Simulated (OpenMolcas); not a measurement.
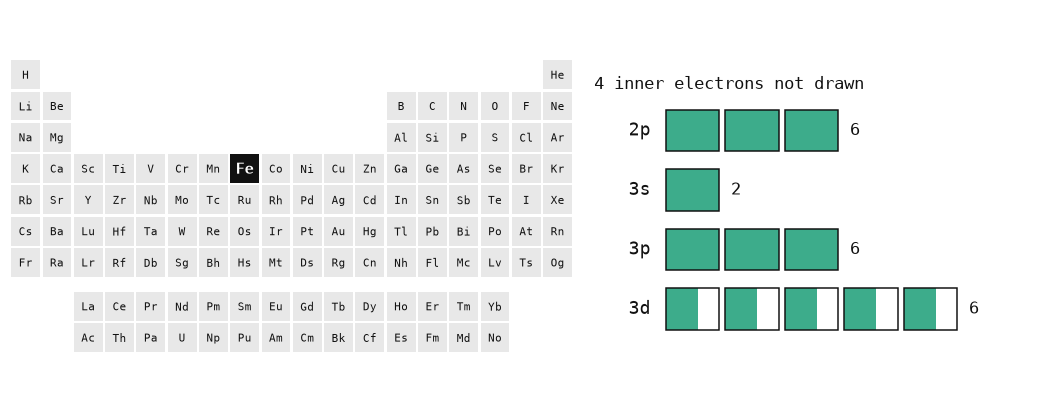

Left, the place of iron in the periodic table; right, the outer shells of the leading configuration of the lowest level: a box for each of the 2l + 1 orbitals, shaded by the share of the shell that is filled, with the electron count at the right.

## Fe²⁺ complex: multiconfigurational calculation (part 1 of 2)

- system: Fe²⁺ with 6 ligands (F; octahedron, 2.09 Å), neutralised by 6 outer point charges of +0.67 e, whose field is part of the energies.
- method: state-averaged CASSCF, active space 6 electrons in the shell 3d, basis ANO-RCC-VDZP on the metal and ANO-RCC-VDZP on the ligands, DKH2 scalar Hamiltonian, spin-orbit coupling by RASSI with atomic mean-field integrals (OpenMolcas)

The input:
```
&GATEWAY
Coord
7

Fe 0.0 0.0 0.0
F 2.090000 0.000000 0.000000
F 0.000000 2.090000 0.000000
F -2.090000 0.000000 0.000000
F 0.000000 -2.090000 0.000000
F 0.000000 0.000000 2.090000
F 0.000000 0.000000 -2.090000
Basis=Fe.ANO-RCC-VDZP,F.ANO-RCC-VDZP
Group=XYZ
NoMove
AngMom=0.0 0.0 0.0
AMFI
RICD
XField
3 Angstrom 0
4.890000 0.000000 0.000000 0.666667
0.000000 4.890000 0.000000 0.666667
0.000000 0.000000 4.890000 0.666667
&SEWARD
&RASSCF
FileOrb=start.orb
Symmetry=1
Spin=5
nActEl=6 0 0
Inactive=18 21
Ras2=5 0
CIRoot=5 5 1
SDav=5
CIMx=300
Iter=150 100
PrWF=0.3
OrbListing=Nothing
MaxOrb=1
LevShft=1.0
>>> COPY $Project.JobIph JOB001
&RASSCF
FileOrb=start.orb
Symmetry=1
Spin=3
nActEl=6 0 0
Inactive=18 21
Ras2=5 0
CIRoot=45 45 1
SDav=45
CIMx=300
Iter=150 100
PrWF=0.3
OrbListing=Nothing
MaxOrb=0
LevShft=1.0
>>> COPY $Project.JobIph JOB002
&RASSCF
FileOrb=start.orb
Symmetry=1
Spin=1
nActEl=6 0 0
Inactive=18 21
Ras2=5 0
CIRoot=50 50 1
SDav=50
CIMx=300
Iter=150 100
PrWF=0.3
OrbListing=Nothing
MaxOrb=0
LevShft=1.0
>>> COPY $Project.JobIph JOB003
&RASSI
NrOfJobIphs=3 5 45 50
1 2 3 4 5
1 2 3 4 5 6 7 8 9 10 11 12 13 14 15 16 17 18 19 20 21 22 23 24 25 26 27
28 29 30 31 32 33 34 35 36 37 38 39 40 41 42 43 44 45
1 2 3 4 5 6 7 8 9 10 11 12 13 14 15 16 17 18 19 20 21 22 23 24 25 26 27
28 29 30 31 32 33 34 35 36 37 38 39 40 41 42 43 44 45 46 47 48 49 50
IphNames
JOB001
JOB002
JOB003
EJob
SpinOrbit
DIPRint=1.0
SOCoupling=1000.0
Subsets=2
Property=9
'ANGMOM' 1 'ANGMOM' 2 'ANGMOM' 3 'MLTPL  1' 1 'MLTPL  1' 2 'MLTPL  1' 3
'AMFI' 1 'AMFI' 2 'AMFI' 3
SOProperty=3
'ANGMOM' 1 'ANGMOM' 2 'ANGMOM' 3
```

The file start.orb holds starting orbitals from an earlier step. A driver script formed the levels outside the program, from RASSI's spin-orbit matrix and the active-space energies, averaged over the components of each term or state.

Run as:
```bash
OMP_NUM_THREADS=1 MOLCAS_MEM=2457 MOLCAS_PROJECT=a pymolcas a.inp > a.log  # once for each step of the input, in one work folder
```

The program's output (extracts):
```
--- SEWARD ---
Basis set label: FE.ANO-RCC...5S4P2D1F.

      Electronic valence basis set:
      ------------------
      Associated Effective Charge  26.000000 au
      Associated Actual Charge     26.000000 au
      Nuclear Model: Point charge

      Shell  nPrim  nBasis  Cartesian Spherical Contaminant
         s      21       5        X
         p      15       4        X
         d      10       2                 X
         f       6       1                 X
                  Relativistic Douglas-Kroll-Hess integrals:
                    - DKH order of Hamiltonian: 2
                    - DKH order of Properties : 0
                  Atomic mean-field integrals
--- RASSCF ---
Wave function specifications:
      -----------------------------

      Number of closed shell electrons          78
      Number of electrons in active shells       6
      Max number of holes in RAS1 space          0
      Max nr of electrons in RAS3 space          0
      Number of inactive orbitals               39
      Number of active orbitals                  5
      Number of secondary orbitals              74
      Spin quantum number                      2.0
      State symmetry                             1
Orbital specifications:
      -----------------------

      Symmetry species                           1   2
                                                ag  au
      Frozen orbitals                            0   0
      Inactive orbitals                         18  21
      Active orbitals                            5   0
      RAS1 orbitals                              0   0
      RAS2 orbitals                              5   0
      RAS3 orbitals                              0   0
      Secondary orbitals                        34  40
      Deleted orbitals                           0   0
      Number of basis functions                 57  61
      Number of CSFs                             5
      Number of root(s) required                 5
      Iter CI   SX   CI       RASSCF       Energy    max ROT     max BLB   max BLB  Level Ln srch  Step   QN
          iter iter root      energy       change     param      element    value   shift minimum  type update
 Nr of preliminary CI iterations:   1
      Total energies have been shifted. Add                -1000.00 au
        1   1   10    0  -869.14453555    0.00E+00   6.35E-02   10  37 2 -3.57E-01*  0.92   0.00    SX    NO
        2   1   10    0  -869.87795225   -7.33E-01* -2.97E-02    9  36 2 -8.20E-02*  0.67   0.00    SX    NO
        3   1   10    0  -869.91914916   -4.12E-02* -6.33E-03   15  49 1  4.29E-02*  0.67   0.00    SX    NO
        4   1    9    0  -869.92319901   -4.05E-03* -4.49E-03    6  30 1 -1.30E-02*  0.68   0.00    SX    NO
        5   1    9    0  -869.92402217   -8.23E-04* -4.44E-03    6  30 1 -7.72E-03*  0.68   2.02    LS   YES
        6   1    8    0  -869.92430240   -2.80E-04* -1.70E-03   10  37 2  4.15E-03*  0.68   1.02    QN   YES
        7   1    8    0  -869.92441249   -1.10E-04* -1.22E-03   15  49 1 -2.26E-03*  0.68   1.35    QN   YES
        8   1    7    0  -869.92444049   -2.80E-05*  3.04E-04    8  35 2 -8.37E-04*  0.68   1.26    QN   YES
        9   1    7    0  -869.92444319   -2.70E-06* -7.43E-05   18  24 2 -1.76E-04*  0.68   1.18    QN   YES
       10   1    6    0  -869.92444345   -2.65E-07*  3.51E-05    6  24 1 -5.91E-05   0.68   1.32    QN   YES
       11   1    5    0  -869.92444349   -4.38E-08* -8.22E-06    8  35 2  2.26E-05   0.68   1.12    QN   YES
       12   1    5    0  -869.92444350   -2.72E-09   3.59E-06    4  32 2 -1.21E-05   0.68   1.21    QN   YES
      Convergence after 12 iterations
       13   1    5    0  -869.92444350   -3.58E-09   3.59E-06    6  24 1 -2.45E-06   0.68   1.21    QN   YES
      Natural orbitals and occupation numbers for root  1
      sym 1:   1.000000   2.000000   1.000000   1.000000   1.000000
      Natural orbitals and occupation numbers for root  2
      sym 1:   1.000000   1.000000   1.000000   2.000000   1.000000
      Natural orbitals and occupation numbers for root  3
      sym 1:   2.000000   1.000000   1.000000   1.000000   1.000000
::    RASSCF root number  1 Total energy:  -1869.93645719
::    RASSCF root number  2 Total energy:  -1869.93645719
::    RASSCF root number  3 Total energy:  -1869.93645719
::    RASSCF root number  4 Total energy:  -1869.90642296
::    RASSCF root number  5 Total energy:  -1869.90642296
--- RASSCF ---
Wave function specifications:
      -----------------------------

      Number of closed shell electrons          78
      Number of electrons in active shells       6
      Max number of holes in RAS1 space          0
      Max nr of electrons in RAS3 space          0
      Number of inactive orbitals               39
      Number of active orbitals                  5
      Number of secondary orbitals              74
      Spin quantum number                      1.0
      State symmetry                             1
Orbital specifications:
      -----------------------

      Symmetry species                           1   2
                                                ag  au
      Frozen orbitals                            0   0
      Inactive orbitals                         18  21
      Active orbitals                            5   0
      RAS1 orbitals                              0   0
      RAS2 orbitals                              5   0
      RAS3 orbitals                              0   0
      Secondary orbitals                        34  40
      Deleted orbitals                           0   0
      Number of basis functions                 57  61
      Number of CSFs                            45
      Number of root(s) required                45
      Iter CI   SX   CI       RASSCF       Energy    max ROT     max BLB   max BLB  Level Ln srch  Step   QN
          iter iter root      energy       change     param      element    value   shift minimum  type update
 Nr of preliminary CI iterations:   1
      Total energies have been shifted. Add                -1000.00 au
        1   1   10    0  -869.77066810    0.00E+00  -7.41E-03   22  28 1 -1.85E-02*  0.66   0.00    SX    NO
        2   1    9    0  -869.77156166   -8.94E-04* -4.25E-03    7  34 2 -1.41E-02*  0.64   0.00    SX    NO
        3   1    8    0  -869.77169765   -1.36E-04* -1.31E-03   22  28 1 -3.22E-03*  0.65   0.00    SX    NO
        4   1    8    0  -869.77172045   -2.28E-05* -7.20E-04    7  34 2 -2.33E-03*  0.65   0.00    SX    NO
        5   1    7    0  -869.77172443   -3.98E-06*  2.35E-04   22  28 1 -6.11E-04*  0.65   0.89    QN   YES
        6   1    7    0  -869.77172530   -8.62E-07*  1.08E-04   22  28 1 -1.29E-04*  0.65   1.34    QN   YES
        7   1    6    0  -869.77172538   -8.11E-08*  1.43E-05   10  30 1 -3.39E-05   0.65   1.11    QN   YES
        8   1    5    0  -869.77172538   -6.73E-09  -1.31E-05   10  30 1 -1.67E-05   0.65   2.50    QN   YES
      Convergence after  8 iterations
        9   1    5    0  -869.77172539   -6.57E-09  -1.31E-05   14  29 1  4.34E-06   0.65   2.50    QN   YES
      Natural orbitals and occupation numbers for root  1
      sym 1:   1.897577   1.897578   1.043598   1.061392   0.099855
      Natural orbitals and occupation numbers for root  2
      sym 1:   1.061393   1.897576   0.099857   1.043597   1.897578
      Natural orbitals and occupation numbers for root  3
      sym 1:   1.897577   1.061392   0.099856   1.043597   1.897578
::    RASSCF root number  1 Total energy:  -1869.85350761
::    RASSCF root number  2 Total energy:  -1869.85350761
::    RASSCF root number  3 Total energy:  -1869.85350761
::    RASSCF root number  4 Total energy:  -1869.84125844
::    RASSCF root number  5 Total energy:  -1869.84125844
::    RASSCF root number  6 Total energy:  -1869.84125844
::    RASSCF root number  7 Total energy:  -1869.83122555
::    RASSCF root number  8 Total energy:  -1869.83122555
::    RASSCF root number  9 Total energy:  -1869.83122555
::    RASSCF root number 10 Total energy:  -1869.81989293
::    RASSCF root number 11 Total energy:  -1869.81989293
::    RASSCF root number 12 Total energy:  -1869.81848839
::    RASSCF root number 13 Total energy:  -1869.81848839
::    RASSCF root number 14 Total energy:  -1869.81848839
::    RASSCF root number 15 Total energy:  -1869.81605375
::    RASSCF root number 16 Total energy:  -1869.81605375
::    RASSCF root number 17 Total energy:  -1869.81605375
::    RASSCF root number 18 Total energy:  -1869.80069881
::    RASSCF root number 19 Total energy:  -1869.80019786
::    RASSCF root number 20 Total energy:  -1869.80019786
::    RASSCF root number 21 Total energy:  -1869.80019786
::    RASSCF root number 22 Total energy:  -1869.79839543
::    RASSCF root number 23 Total energy:  -1869.79839543
::    RASSCF root number 24 Total energy:  -1869.79839543
::    RASSCF root number 25 Total energy:  -1869.79330693
::    RASSCF root number 26 Total energy:  -1869.79330693
::    RASSCF root number 27 Total energy:  -1869.78201680
::    RASSCF root number 28 Total energy:  -1869.77297945
::    RASSCF root number 29 Total energy:  -1869.77297945
::    RASSCF root number 30 Total energy:  -1869.77297944
--- RASSCF ---
Wave function specifications:
      -----------------------------

      Number of closed shell electrons          78
      Number of electrons in active shells       6
      Max number of holes in RAS1 space          0
      Max nr of electrons in RAS3 space          0
      Number of inactive orbitals               39
      Number of active orbitals                  5
      Number of secondary orbitals              74
      Spin quantum number                      0.0
      State symmetry                             1
Orbital specifications:
      -----------------------

      Symmetry species                           1   2
                                                ag  au
      Frozen orbitals                            0   0
      Inactive orbitals                         18  21
      Active orbitals                            5   0
      RAS1 orbitals                              0   0
      RAS2 orbitals                              5   0
      RAS3 orbitals                              0   0
      Secondary orbitals                        34  40
      Deleted orbitals                           0   0
      Number of basis functions                 57  61
      Number of CSFs                            50
      Number of root(s) required                50
      Iter CI   SX   CI       RASSCF       Energy    max ROT     max BLB   max BLB  Level Ln srch  Step   QN
          iter iter root      energy       change     param      element    value   shift minimum  type update
 Nr of preliminary CI iterations:   1
      Total energies have been shifted. Add                -1000.00 au
        1   1    9    0  -869.69591169    0.00E+00   3.83E-03   21  27 1 -8.01E-03*  0.65   0.00    SX    NO
        2   1    8    0  -869.69615090   -2.39E-04*  2.40E-03    9  33 2 -6.93E-03*  0.64   0.00    SX    NO
        3   1    8    0  -869.69619006   -3.92E-05*  6.49E-04   21  27 1 -1.29E-03*  0.64   0.00    SX    NO
        4   1    7    0  -869.69619701   -6.95E-06* -4.47E-04    9  33 2 -1.20E-03*  0.64   0.00    SX    NO
        5   1    7    0  -869.69619833   -1.32E-06*  1.83E-04    9  33 2  2.63E-04*  0.64   0.94    QN   YES
        6   1    7    0  -869.69619864   -3.13E-07*  6.43E-05    9  33 2  5.49E-05   0.64   1.27    QN   YES
        7   1    5    0  -869.69619867   -2.33E-08*  6.51E-06   10  30 1 -1.58E-05   0.64   1.09    QN   YES
        8   1    5    0  -869.69619867   -5.83E-09  -7.22E-06   10  30 1 -9.08E-06   0.64   1.05    QN   YES
      Convergence after  8 iterations
        9   1    5    0  -869.69619867   -8.19E-10  -7.22E-06   15  29 1  2.21E-06   0.64   1.05    QN   YES
      Natural orbitals and occupation numbers for root  1
      sym 1:   1.935861   0.096208   0.096208   1.935861   1.935861
      Natural orbitals and occupation numbers for root  2
      sym 1:   1.001403   1.002345   0.084031   1.956086   1.956135
      Natural orbitals and occupation numbers for root  3
      sym 1:   1.956134   0.084140   1.001293   1.955972   1.002460
::    RASSCF root number  1 Total energy:  -1869.82822197
::    RASSCF root number  2 Total energy:  -1869.80793025
::    RASSCF root number  3 Total energy:  -1869.80793025
::    RASSCF root number  4 Total energy:  -1869.80793025
::    RASSCF root number  5 Total energy:  -1869.78886382
::    RASSCF root number  6 Total energy:  -1869.78886382
::    RASSCF root number  7 Total energy:  -1869.78886382
::    RASSCF root number  8 Total energy:  -1869.77924622
::    RASSCF root number  9 Total energy:  -1869.77924622
::    RASSCF root number 10 Total energy:  -1869.77495014
::    RASSCF root number 11 Total energy:  -1869.76814689
::    RASSCF root number 12 Total energy:  -1869.76814688
::    RASSCF root number 13 Total energy:  -1869.76814688
::    RASSCF root number 14 Total energy:  -1869.76624240
::    RASSCF root number 15 Total energy:  -1869.76596585
::    RASSCF root number 16 Total energy:  -1869.76596585
::    RASSCF root number 17 Total energy:  -1869.76596585
::    RASSCF root number 18 Total energy:  -1869.75181511
::    RASSCF root number 19 Total energy:  -1869.75181511
::    RASSCF root number 20 Total energy:  -1869.74610599
::    RASSCF root number 21 Total energy:  -1869.74610599
::    RASSCF root number 22 Total energy:  -1869.74610599
::    RASSCF root number 23 Total energy:  -1869.73761800
::    RASSCF root number 24 Total energy:  -1869.73761800
::    RASSCF root number 25 Total energy:  -1869.73761800
::    RASSCF root number 26 Total energy:  -1869.72862341
::    RASSCF root number 27 Total energy:  -1869.71138661
::    RASSCF root number 28 Total energy:  -1869.71138661
::    RASSCF root number 29 Total energy:  -1869.70100225
::    RASSCF root number 30 Total energy:  -1869.69308149
```

(Continued in part 2.) Outcome of the run: converged.

Time and hardware: the OpenMolcas run behind this (7 atoms in its input) needed 44 s of wall time on one thread of Intel Xeon Platinum 8375C (Ice Lake). The host was shared with other jobs, which can slow a run.
